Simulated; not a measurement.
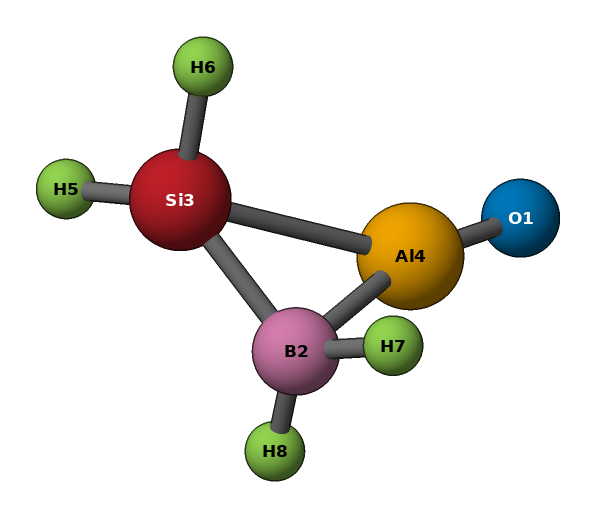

The questions are on Mulliken charges. The computed structure is the end point of a PBE-D4/def2-SVP optimisation. No frequency run is at hand to confirm it as a minimum. Method: RKS PBE-D4/def2-SVP.

Give the Mulliken charges atom by atom.

```tsv
atom	value (e)
O1	−0.39
B2	−0.32
Si3	0.13
Al4	0.44
H5	0.01
H6	0.01
H7	0.06
H8	0.06
```

Mulliken values depend strongly on the basis set and can even reverse the polarity of a bond.

Run time: the run behind this (8 atoms in its input) took 27 s of wall time on 2 threads of Arm Neoverse V1. The host was shared with other jobs. The program was a development build.
